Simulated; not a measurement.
**Cs on Ta(100): change of the work function**

How does one ordered layer of Cs (top site) change the work function of Ta(100), and what dipole does each adsorbate carry?

Main program and level: unnamed code; plane-wave DFT, PBE, built-in PAW.

## (1) The structure

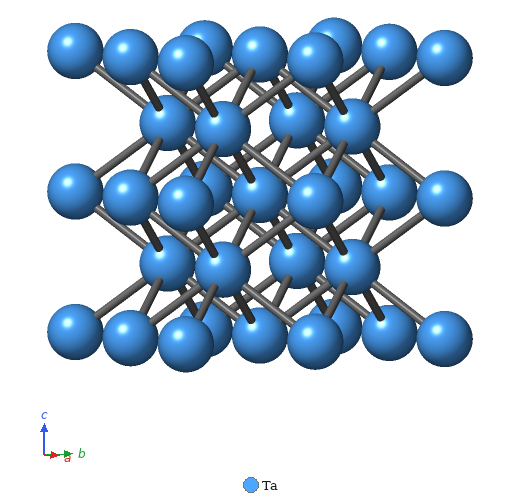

Start, viewed from the side, with the c axis up; tantalum blue. 2×2×1 cells are drawn. Some periodic images of atoms are drawn too.

The cell holds 5 atoms: 5 Ta. Its edges and angles: a = 3.310 Å, b = 3.310 Å, c = 24.620 Å, α = 90.0°, β = 90.0°, γ = 90.0°. Vacuum lies along c.

## (2) The clean slab

The bare slab comes first, as the zero from which every change is counted. The two lowest layers are held at bulk places and the upper ones relax. The dipole correction removes the false field that a one-sided slab makes across the periodic vacuum, so each face gets a flat vacuum level of its own.

Input file input.yaml:

```yaml
crystal:
  lattice:
    - [3.31, 0.0, 0.0]
    - [0.0, 3.31, 0.0]
    - [0.0, 0.0, 24.62]
  atoms:
    - { symbol: Ta, position: [0.0, 0.0, 0.3655564582] }
    - { symbol: Ta, position: [0.5, 0.5, 0.4327782291] }
    - { symbol: Ta, position: [0.0, 0.0, 0.5] }
    - { symbol: Ta, position: [0.5, 0.5, 0.5672217709] }
    - { symbol: Ta, position: [0.0, 0.0, 0.6344435418] }
kpoints:
  mp_grid: { grid: [9, 9, 1] }
hamiltonian:
  xc: pbe
scf:
  occupations: { method: fermi_dirac, width: 0.1 }
  convergence: { dr2_threshold: 1.0e-08 }
efield:
  axis: 3
  dipole_correction: true
  ramp_position: 0.97
  ramp_width: 0.06
relax:
  f_tol: 0.02
  max_steps: 60
  constraints: [{ sites: [0, 1] }]
output:
  write_potential: true
  write_density: true
  volumetric_format: npy
```

Started as:

```console
$ dft run input.yaml --threads 4 --pin off --max-ram 6144MiB --backend cpu --events-out ev --progress --plain --runs-dir out
```

Numbers of over 12 decimals in the logs are rounded to 6 here.

Log:

```text
Engine: dft, aarch64-unknown-linux-gnu
Pseudopotentials: kind: paw
Pseudopotential: Ta, paw, valence charge 13, recommended cutoff 420 eV (normal), Ta.paw
Functional definition: PBE
  parameter kappa = 0.804
  parameter beta = 0.066725
  exchange = pbe_x(kappa = kappa, mu = beta*pi^2/3)
  correlation = pbe_c(beta = beta)
Crystal: 5 atoms, lattice volume = 269.739 Å³
Basis set: ecut = 420 eV, 5323 PW (Γ), exchange–correlation on 48×48×360 points (8 copies of the dense FFT grid, shifted against one another)
Bands: 39, of which v1, the nominal top of the filled ones, is band 33 counted from 1 (32 counted from 0)
Symmetry: 8 space group operations
k-points: 15 of 81
Non-local potential: Ta, projectors of the file, l = 0: 3, l = 1: 2, l = 2: 2, l = 3: 1
PAW form: soft (Blöchl's): semilocal exchange-correlation on the pseudo side does not see the compensation charge
PAW one-centre angular grid: Ta, 590 points (default); XC on 64 Gauss nodes
Initial density: superposition of atomic densities (neutral atoms: chi_scale 0, normalization atom), corrected by the library's trained network
Initial wavefunctions: pseudopotential atomic-orbital guess
Functional: x = pbe(κ = 0.804, μ = 0.219515), c = pbe(β = 0.066725)
SCF iter   1: F=—  HF=-49657.671413 eV  |F-HF|=—  |Δ(HF+E_count)|=         —  Δρ=7.64e-3  dr2=2.10e0  ethr=1.77e-3  p=-0.000 e·Å  D=-5.18e-14 V/Å  ΔV_dip=0.00 eV  dr2_dipole=9.21e-8  V_vac-E_F(+/−)=4.07/4.07 eV  ⟨swp⟩=8.3  Hψ=2783  notcnv=0
efield: sawtooth ramp at fractional position 0.9700 (set: `efield.ramp_position`, or a place that a band, a saddle search or an elastic batch's reference lends), width 0.0600; the density the first Hamiltonian is built on has a dipole p = -0.000 e·Å; the dipole correction subtracts the counter field D = -5.18e-14 V/Å, which shifts the + side's vacuum level by +0.00 eV against the − side's; the planar-averaged density in the ramp window peaks in size at 2.5e-5 e/Å³
preconditioner: auto → LDOS  [metal: Δε(μ)=0.050 eV  Ē_g=3.326 eV  σ=0.100 eV  W_gap=0.12  n_scr=44 (ndim 8)  ℏωp=11.3 eV  f_vac=0.563  D(μ)=5.05/eV (n_scr^D=14)  β→1.0]
SCF iter   2: F=—  HF=-49657.604776 eV  |F-HF|=—  |Δ(HF+E_count)|=   6.66e-2  Δρ=4.13e-3  dr2=6.09e-1  ethr=1.77e-3  p=-0.000 e·Å  D=-1.68e-5 V/Å  ΔV_dip=0.00 eV  dr2_dipole=2.66e-8  V_vac-E_F(+/−)=3.87/3.87 eV  ⟨swp⟩=3.2  Hψ=844  notcnv=0
SCF iter   3: F=—  HF=-49657.585835 eV  |F-HF|=—  |Δ(HF+E_count)|=   1.89e-2  Δρ=6.42e-4  dr2=3.06e-3  ethr=9.36e-4  p=-0.000 e·Å  D=-5.33e-6 V/Å  ΔV_dip=0.00 eV  dr2_dipole=1.01e-9  V_vac-E_F(+/−)=3.94/3.94 eV  ⟨swp⟩=1.8  Hψ=629  notcnv=0
SCF iter   4: F=—  HF=-49657.586913 eV  |F-HF|=—  |Δ(HF+E_count)|=   1.08e-3  Δρ=2.50e-4  dr2=4.88e-4  ethr=4.71e-6  p=-0.000 e·Å  D=-1.10e-6 V/Å  ΔV_dip=0.00 eV  dr2_dipole=1.71e-10  V_vac-E_F(+/−)=3.94/3.94 eV  ⟨swp⟩=2.7  Hψ=830  notcnv=0
SCF iter   5: F=—  HF=-49657.586953 eV  |F-HF|=—  |Δ(HF+E_count)|=   4.02e-5  Δρ=7.03e-5  dr2=3.83e-5  ethr=7.50e-7  p=-0.000 e·Å  D=-4.85e-7 V/Å  ΔV_dip=0.00 eV  dr2_dipole=1.39e-10  V_vac-E_F(+/−)=3.95/3.95 eV  ⟨swp⟩=2.0  Hψ=792  notcnv=0
SCF iter   6: F=—  HF=-49657.586956 eV  |F-HF|=—  |Δ(HF+E_count)|=   3.23e-6  Δρ=1.81e-5  dr2=8.55e-6  ethr=5.90e-8  p=-0.000 e·Å  D=-1.54e-7 V/Å  ΔV_dip=0.00 eV  dr2_dipole=1.05e-11  V_vac-E_F(+/−)=3.95/3.95 eV  ⟨swp⟩=2.3  Hψ=888  notcnv=0
SCF iter   7: F=—  HF=-49657.587032 eV  |F-HF|=—  |Δ(HF+E_count)|=   7.61e-5  Δρ=6.55e-6  dr2=3.30e-7  ethr=1.32e-8  p=-0.000 e·Å  D=-4.20e-8 V/Å  ΔV_dip=0.00 eV  dr2_dipole=8.71e-13  V_vac-E_F(+/−)=3.95/3.95 eV  ⟨swp⟩=2.0  Hψ=742  notcnv=0
SCF iter   8: F=—  HF=-49657.587032 eV  |F-HF|=—  |Δ(HF+E_count)|=   6.90e-8  Δρ=1.81e-6  dr2=2.42e-8  ethr=5.08e-10  p=-0.000 e·Å  D=-1.09e-8 V/Å  ΔV_dip=0.00 eV  dr2_dipole=3.11e-13  V_vac-E_F(+/−)=3.95/3.95 eV  ⟨swp⟩=2.6  Hψ=1154  notcnv=0
SCF iter   9: F=-49657.587032 eV  HF=-49657.587032 eV  |F-HF|=6.98e-10  |Δ(HF+E_count)|=   2.45e-8  Δρ=5.88e-7  dr2=2.21e-9  ethr=1.54e-11  p=-0.000 e·Å  D=-1.16e-8 V/Å  ΔV_dip=0.00 eV  dr2_dipole=4.86e-14  V_vac-E_F(+/−)=3.95/3.95 eV  ⟨swp⟩=10.7  Hψ=4348  notcnv=0
SCF 1 converged in 9 iterations: F = -49657.587032 eV  dr2 = 2.21e-9
  greatest PAW one-centre occupation: 0.999 electrons in one spin orbital (limit 2), on the Ta atom at site 3 (counted from 0), in its partial waves of l = 0
relax step   1: F+E_penalty+E_count = -49657.58703238 eV  Δ(F+E_penalty+E_count) = +0.000e0 eV  max|allowed force component| = 1.426e0 eV/Å  Δτ_max = 0.0000 Å  (9 SCF iters, accepted)
Initial density: handed on by an earlier stage of this run
Initial wavefunctions: those handed on with the density
SCF iter   1: F=—  HF=-49657.969408 eV  |F-HF|=—  |Δ(HF+E_count)|=         —  Δρ=1.66e-2  dr2=7.26e0  ethr=3.10e-3  p=-0.000 e·Å  D=-6.73e-7 V/Å  ΔV_dip=0.00 eV  dr2_dipole=1.39e0  V_vac-E_F(+/−)=4.06/4.06 eV  ⟨swp⟩=7.3  Hψ=1811  notcnv=0
efield: sawtooth ramp at fractional position 0.9700 (set: `efield.ramp_position`, or a place that a band, a saddle search or an elastic batch's reference lends), width 0.0600; the density the first Hamiltonian is built on has a dipole p = -0.000 e·Å; the dipole correction subtracts the counter field D = -6.73e-7 V/Å, which shifts the + side's vacuum level by +0.00 eV against the − side's; the planar-averaged density in the ramp window peaks in size at 3.4e-6 e/Å³
preconditioner: auto → LDOS  [metal: Δε(μ)=0.063 eV  Ē_g=3.414 eV  σ=0.100 eV  W_gap=0.16  n_scr=44 (ndim 8)  ℏωp=11.3 eV  f_vac=0.572  D(μ)=4.70/eV (n_scr^D=12)  β→1.0]
SCF iter   2: F=—  HF=-49657.660138 eV  |F-HF|=—  |Δ(HF+E_count)|=   3.09e-1  Δρ=7.77e-3  dr2=7.41e-1  ethr=3.10e-3  p=0.013 e·Å  D=8.74e-3 V/Å  ΔV_dip=-0.22 eV  dr2_dipole=1.10e-4  V_vac-E_F(+/−)=3.78/4.00 eV  ⟨swp⟩=3.3  Hψ=1042  notcnv=0
SCF iter   3: F=—  HF=-49657.607465 eV  |F-HF|=—  |Δ(HF+E_count)|=   5.27e-2  Δρ=2.60e-3  dr2=1.10e-1  ethr=1.14e-3  p=0.011 e·Å  D=7.59e-3 V/Å  ΔV_dip=-0.19 eV  dr2_dipole=3.04e-3  V_vac-E_F(+/−)=3.79/3.98 eV  ⟨swp⟩=3.0  Hψ=897  notcnv=0
SCF iter   4: F=—  HF=-49657.597517 eV  |F-HF|=—  |Δ(HF+E_count)|=   9.95e-3  Δρ=3.79e-4  dr2=1.59e-3  ethr=1.70e-4  p=0.014 e·Å  D=9.51e-3 V/Å  ΔV_dip=-0.23 eV  dr2_dipole=2.98e-5  V_vac-E_F(+/−)=3.74/3.97 eV  ⟨swp⟩=2.0  Hψ=761  notcnv=0
SCF iter   5: F=—  HF=-49657.597011 eV  |F-HF|=—  |Δ(HF+E_count)|=   5.06e-4  Δρ=1.95e-4  dr2=5.33e-4  ethr=2.45e-6  p=0.017 e·Å  D=1.12e-2 V/Å  ΔV_dip=-0.28 eV  dr2_dipole=2.74e-5  V_vac-E_F(+/−)=3.70/3.97 eV  ⟨swp⟩=3.0  Hψ=973  notcnv=0
[...]
SCF iter   5: F=—  HF=-49657.738046 eV  |F-HF|=—  |Δ(HF+E_count)|=   1.92e-4  Δρ=1.23e-4  dr2=1.31e-4  ethr=1.22e-6  p=0.014 e·Å  D=9.22e-3 V/Å  ΔV_dip=-0.23 eV  dr2_dipole=1.13e-7  V_vac-E_F(+/−)=3.74/3.96 eV  ⟨swp⟩=2.6  Hψ=904  notcnv=0
SCF iter   6: F=—  HF=-49657.738040 eV  |F-HF|=—  |Δ(HF+E_count)|=   5.18e-6  Δρ=4.30e-5  dr2=2.29e-5  ethr=2.02e-7  p=0.012 e·Å  D=8.30e-3 V/Å  ΔV_dip=-0.20 eV  dr2_dipole=9.12e-6  V_vac-E_F(+/−)=3.76/3.96 eV  ⟨swp⟩=2.1  Hψ=788  notcnv=0
SCF iter   7: F=—  HF=-49657.738043 eV  |F-HF|=—  |Δ(HF+E_count)|=   2.41e-6  Δρ=1.02e-5  dr2=1.64e-6  ethr=3.52e-8  p=0.012 e·Å  D=7.97e-3 V/Å  ΔV_dip=-0.20 eV  dr2_dipole=2.97e-8  V_vac-E_F(+/−)=3.76/3.96 eV  ⟨swp⟩=2.1  Hψ=794  notcnv=0
SCF iter   8: F=—  HF=-49657.738115 eV  |F-HF|=—  |Δ(HF+E_count)|=   7.17e-5  Δρ=3.59e-6  dr2=1.22e-7  ethr=2.53e-9  p=0.012 e·Å  D=7.87e-3 V/Å  ΔV_dip=-0.19 eV  dr2_dipole=1.10e-9  V_vac-E_F(+/−)=3.77/3.96 eV  ⟨swp⟩=2.1  Hψ=813  notcnv=0
SCF iter   9: F=—  HF=-49657.738115 eV  |F-HF|=—  |Δ(HF+E_count)|=   2.45e-8  Δρ=1.36e-6  dr2=1.72e-8  ethr=1.54e-11  p=0.012 e·Å  D=7.85e-3 V/Å  ΔV_dip=-0.19 eV  dr2_dipole=5.00e-10  V_vac-E_F(+/−)=3.77/3.96 eV  ⟨swp⟩=11.7  Hψ=4717  notcnv=0
SCF iter  10: F=-49657.738115 eV  HF=-49657.738115 eV  |F-HF|=3.64e-10  |Δ(HF+E_count)|=   1.01e-8  Δρ=3.33e-7  dr2=1.53e-9  ethr=1.54e-11  p=0.012 e·Å  D=7.84e-3 V/Å  ΔV_dip=-0.19 eV  dr2_dipole=5.18e-16  V_vac-E_F(+/−)=3.77/3.96 eV  ⟨swp⟩=10.3  Hψ=4110  notcnv=0
SCF 3 converged in 10 iterations: F = -49657.738115 eV  dr2 = 1.53e-9
relax step   3: F+E_penalty+E_count = -49657.73811456 eV  Δ(F+E_penalty+E_count) = -1.410e-1 eV  max|allowed force component| = 1.827e-1 eV/Å  Δτ_max = 0.1675 Å  (10 SCF iters, accepted)
[...]
relax step   4: F+E_penalty+E_count = -49657.74034034 eV  Δ(F+E_penalty+E_count) = -2.226e-3 eV  max|allowed force component| = 6.699e-2 eV/Å  Δτ_max = 0.0495 Å  (9 SCF iters, accepted)
SCF iter   1: F=—  HF=-49657.742128 eV  |F-HF|=—  |Δ(HF+E_count)|=         —  Δρ=1.17e-3  dr2=3.16e-2  ethr=6.95e-4  p=0.012 e·Å  D=7.86e-3 V/Å  ΔV_dip=-0.19 eV  dr2_dipole=4.08e-3  V_vac-E_F(+/−)=3.77/3.97 eV  ⟨swp⟩=2.1  Hψ=896  notcnv=0
efield: sawtooth ramp at fractional position 0.9700 (set: `efield.ramp_position`, or a place that a band, a saddle search or an elastic batch's reference lends), width 0.0600; the density the first Hamiltonian is built on has a dipole p = 0.012 e·Å; the dipole correction subtracts the counter field D = 7.86e-3 V/Å, which shifts the + side's vacuum level by -0.19 eV against the − side's; the planar-averaged density in the ramp window peaks in size at 2.9e-6 e/Å³
preconditioner: auto → LDOS  [metal: Δε(μ)=0.024 eV  Ē_g=3.350 eV  σ=0.100 eV  W_gap=0.06  n_scr=44 (ndim 8)  ℏωp=11.3 eV  f_vac=0.570  D(μ)=4.85/eV (n_scr^D=14)  β→1.0]
SCF iter   2: F=—  HF=-49657.741661 eV  |F-HF|=—  |Δ(HF+E_count)|=   4.67e-4  Δρ=6.99e-4  dr2=1.37e-2  ethr=4.86e-5  p=0.014 e·Å  D=9.19e-3 V/Å  ΔV_dip=-0.23 eV  dr2_dipole=1.36e-3  V_vac-E_F(+/−)=3.74/3.96 eV  ⟨swp⟩=1.7  Hψ=746  notcnv=0
SCF iter   3: F=—  HF=-49657.741048 eV  |F-HF|=—  |Δ(HF+E_count)|=   6.13e-4  Δρ=1.62e-4  dr2=4.35e-4  ethr=2.10e-5  p=0.012 e·Å  D=8.31e-3 V/Å  ΔV_dip=-0.20 eV  dr2_dipole=5.53e-5  V_vac-E_F(+/−)=3.76/3.96 eV  ⟨swp⟩=2.0  Hψ=660  notcnv=0
SCF iter   4: F=—  HF=-49657.741003 eV  |F-HF|=—  |Δ(HF+E_count)|=   4.51e-5  Δρ=3.98e-5  dr2=2.26e-5  ethr=6.69e-7  p=0.012 e·Å  D=8.25e-3 V/Å  ΔV_dip=-0.20 eV  dr2_dipole=4.36e-6  V_vac-E_F(+/−)=3.76/3.96 eV  ⟨swp⟩=2.3  Hψ=823  notcnv=0
SCF iter   5: F=—  HF=-49657.741001 eV  |F-HF|=—  |Δ(HF+E_count)|=   1.83e-6  Δρ=9.82e-6  dr2=1.27e-6  ethr=3.47e-8  p=0.012 e·Å  D=8.18e-3 V/Å  ΔV_dip=-0.20 eV  dr2_dipole=7.05e-8  V_vac-E_F(+/−)=3.76/3.96 eV  ⟨swp⟩=2.6  Hψ=893  notcnv=0
SCF iter   6: F=—  HF=-49657.741073 eV  |F-HF|=—  |Δ(HF+E_count)|=   7.18e-5  Δρ=2.82e-6  dr2=1.17e-7  ethr=1.96e-9  p=0.012 e·Å  D=8.14e-3 V/Å  ΔV_dip=-0.20 eV  dr2_dipole=5.48e-8  V_vac-E_F(+/−)=3.76/3.96 eV  ⟨swp⟩=2.3  Hψ=877  notcnv=0
SCF iter   7: F=-49657.741073 eV  HF=-49657.741073 eV  |F-HF|=8.08e-10  |Δ(HF+E_count)|=   1.92e-8  Δρ=8.41e-7  dr2=7.64e-9  ethr=1.54e-11  p=0.012 e·Å  D=8.11e-3 V/Å  ΔV_dip=-0.20 eV  dr2_dipole=1.77e-9  V_vac-E_F(+/−)=3.76/3.96 eV  ⟨swp⟩=9.9  Hψ=4702  notcnv=0
SCF 5 converged in 7 iterations: F = -49657.741073 eV  dr2 = 7.64e-9
relax step   5: F+E_penalty+E_count = -49657.74107288 eV  Δ(F+E_penalty+E_count) = -7.325e-4 eV  max|allowed force component| = 8.225e-3 eV/Å  Δτ_max = 0.0188 Å  (7 SCF iters, accepted)
NSCF: frozen V_eff on 15 k-points
the band table was solved once a step of the walk had ended and its energy, with any forces and stress, was formed, with the checks that follow a solve (2707 applications of the Hamiltonian). They found nothing against the state; the energy, forces and stress were not computed again (output.eigenvalues in the input reference)
WARN: The output density's exchange-correlation potential varies sharply where the density is thin. Do not read a vacuum level from v_tot or v_xc, or from such a field of the output density. On a cell that repeats whose density bears no net charge and no dipole along the vacuum's axis use v_es (v_loc + v_h of the components); under efield.dipole_correction with no amplitude use v_es + v_field, which holds any externa [...]
SCF converged after 7 iterations
Free energy (F): -49657.741073 eV
Harris-Foulkes:  -49657.741073 eV  (|F-HF|=8.08e-10)
Internal energy: -49657.577417 eV  (E = F + TS)
E sigma→0 (E₀):  -49657.659245 eV
Entropy (-TS):   -0.163656 eV (-32.731 meV/atom)
Fermi energy:    3.905146 eV
Dipole field:    D = 0.008065 V/Å  (p = 0.012023 e·Å, saw-weighted, corrected)
Work function:   Φ+ = 3.7655 eV   Φ− = 3.9640 eV
Levels:          The Fermi level and band energies are counted from a zero that moves with the ramp; work functions are not
--- Per-component energies (eV) ---
  E_band       = -1498.162830
  E_kinetic    = 1819.863859
  E_local      = -67324.335960  (includes V_loc(G=0)·N_el)
  E_nonlocal   = 73.941549
  E_hartree    = 32753.870003
  E_xc         = -1086.490539
  E_vxc        = -1012.432374  (∫ρ·V_xc dr)
  E_paw        = -41981.997804  (= ΣΔE_a)
  E_vpaw       = -562.968548  (= ΣTr[D̂ρ^β])
  E_aug_tail   = 0.000731  (compensation charges beyond the density's cutoff)
  E_efield     = 0.000048  (sawtooth field / dipole correction)
  E_vefield    = 0.011016  (∫n·V_field dr)
  E_ewald      = 26087.570698
  E_smearing   = -0.163656  (= −TS)
  E_closure    = -0.000000  (closes the sum)
  Σ components = -49657.741073   (vs F -49657.741073, Δ=0.00e0)
--- Forces (eV/Å), atoms counted from 1 ---
  atom   1  Ta    -0.00000000     0.00000000     1.36611330
  atom   2  Ta    -0.00000000     0.00000000    -1.35868020
  atom   3  Ta     0.00000000     0.00000000    -0.00822450
  atom   4  Ta     0.00000000     0.00000000     0.00800338
  atom   5  Ta    -0.00000000     0.00000000    -0.00717347
  max |Σ_I F_I| component: 3.85e-5 eV/Å
--- Band table (eV; the first three rows and the last of 15) ---
  k-point 0: bands = [... 29 lower, 3.9340, 4.3483, 4.3483, 4.4522, 4.5664, 4.5664, 4.9817, 5.0054, ... 2 higher]
  k-point 1: bands = [... 29 lower, 3.8567, 3.8605, 4.0692, 4.1996, 4.5480, 4.6220, 4.7002, 4.9466, ... 2 higher]
  k-point 2: bands = [... 29 lower, 3.2498, 3.4344, 3.6731, 4.0826, 4.2626, 4.3790, 4.9961, 5.3365, ... 2 higher]
  k-point 14: bands = [... 29 lower, 2.6925, 2.7147, 3.5400, 3.7094, 5.5045, 5.6313, 5.8565, 5.8573, ... 2 higher]
--- Relaxed structure (5 steps of the walk, 5 accepted, 0 SCFs on fresh bases) ---
  F+E_penalty+E_count = -49657.74107288 eV   max|allowed force component| = 8.225e-3 eV/Å
  atoms:
    - { symbol: Ta, position: [0.0, 0.0, 0.3655564582] }
    - { symbol: Ta, position: [0.5, 0.5, 0.4327782291] }
    - { symbol: Ta, position: [0, 0.0, 0.500535] }
    - { symbol: Ta, position: [0.5, 0.5, 0.569149] }
    - { symbol: Ta, position: [0, 0.0, 0.627752] }
```

The job ended after 18 s (4 threads of Arm Neoverse V1, shared host; peak memory 0.59 GiB; 71 s of CPU time).

Relaxation path:

| step | energy less that of the first step (eV) | largest force component (eV/Å) |
| --- | --- | --- |
| 1 | 0.0000 | 1.4257 |
| 2 | -0.0100 | 1.9585 |
| 3 | -0.1511 | 0.1827 |
| 4 | -0.1533 | 0.0670 |
| 5 | -0.1540 | 0.0082 |

The run keeps the 8 symmetry operations that it works with, so distortions that break them were not tested.

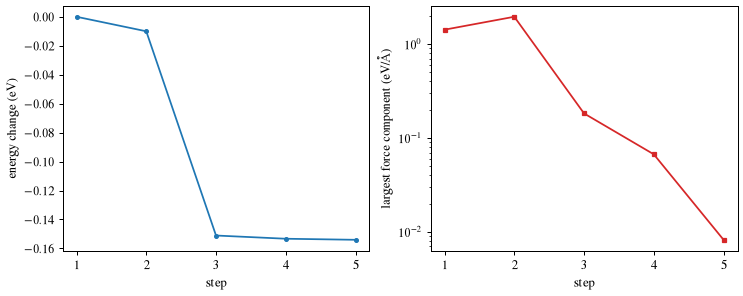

Energy and largest force along the relaxation.

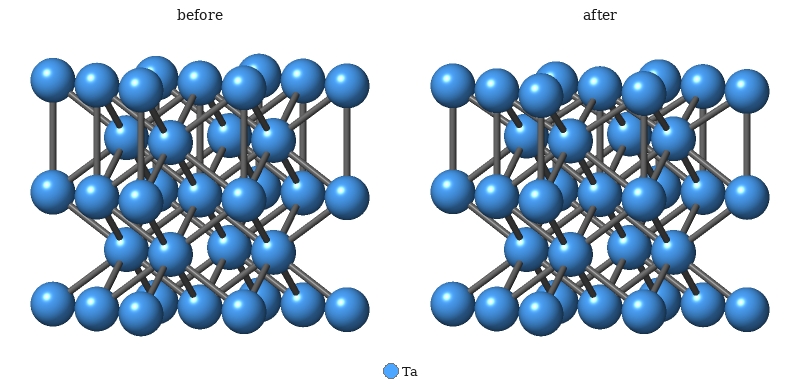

Before and after, at one scale.

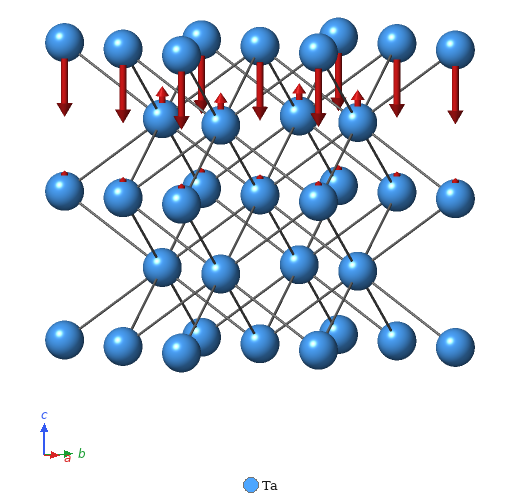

Displacements in the relaxation, exaggerated; the longest in the cell stands for 0.16 Å. 2×2×1 cells are drawn. Some periodic images of atoms are drawn too.

The atoms that moved most (Å):

| atom | dx | dy | dz | length |
| --- | --- | --- | --- | --- |
| Ta5 | 0.000 | 0.000 | -0.165 | 0.165 |
| Ta4 | 0.000 | 0.000 | 0.047 | 0.047 |
| Ta3 | 0.000 | 0.000 | 0.013 | 0.013 |

Final coordinates:

```cif
data_structure
_symmetry_space_group_name_H-M 'P 1'
_symmetry_Int_Tables_number 1
_cell_length_a 3.3100
_cell_length_b 3.3100
_cell_length_c 24.6200
_cell_angle_alpha 90.000
_cell_angle_beta 90.000
_cell_angle_gamma 90.000
_cell_volume 269.74
loop_
_atom_site_label
_atom_site_type_symbol
_atom_site_fract_x
_atom_site_fract_y
_atom_site_fract_z
_atom_site_occupancy
Ta1 Ta 0.00000 0.00000 0.36556 1
Ta2 Ta 0.50000 0.50000 0.43278 1
Ta3 Ta 0.00000 0.00000 0.50053 1
Ta4 Ta 0.50000 0.50000 0.56915 1
Ta5 Ta 0.00000 0.00000 0.62775 1
```

This step gave:

- energy at zero smearing: -49657.6592 eV
- work function, upper face: 3.765 eV
- work function, lower face: 3.964 eV
- dipole along the normal: 0.01202 e·Å
- step between the vacuum levels: -0.1986 eV

Running mean over 1.655 Å of the planar mean; the ramp of the sawtooth is left out. Table of electron's electrostatic potential energy less the Fermi level by z:

| z (Å) | electron's electrostatic potential energy less the Fermi level (eV) |
| --- | --- |
| 4 | 3.96 |
| 5 | 3.95 |
| 6 | 3.84 |
| 7 | 2.98 |
| 8 | -2.61 |
| 9 | -9.78 |
| 10 | -10.2 |
| 11 | -10.0 |
| 12 | -10.1 |
| 13 | -9.83 |
| 14 | -10.7 |
| 15 | -11.9 |
| 16 | -6.91 |
| 17 | 1.42 |
| 18 | 3.48 |
| 19 | 3.73 |
| 20 | 3.76 |
| 21 | 3.76 |

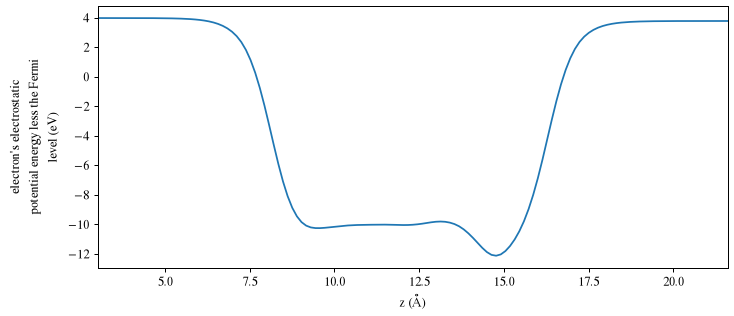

Electron's electrostatic potential energy less the Fermi level against z.

The relaxation took 5 steps and lowered the energy by 0.15 eV; the largest force on the free atoms ends at 0.0082 eV/Å.

The work function of the upper face is 3.77 eV.

[end of part 1 of 4]

[Logs are printed without paths, hosts, clocks, repeated set-up lines and the standing remarks that a program may print on its own settings, such as how far it seeks lower states.]

[Hosts, paths, dates, database ids (printed as entryN), source tags and the programs' standing remarks are cut or masked in the printed files.]

[Maps of the electrostatic potential energy from the program leave out the sawtooth potential of an applied field or a dipole correction, so their vacuum need not be flat; planar profiles and work functions include it.]
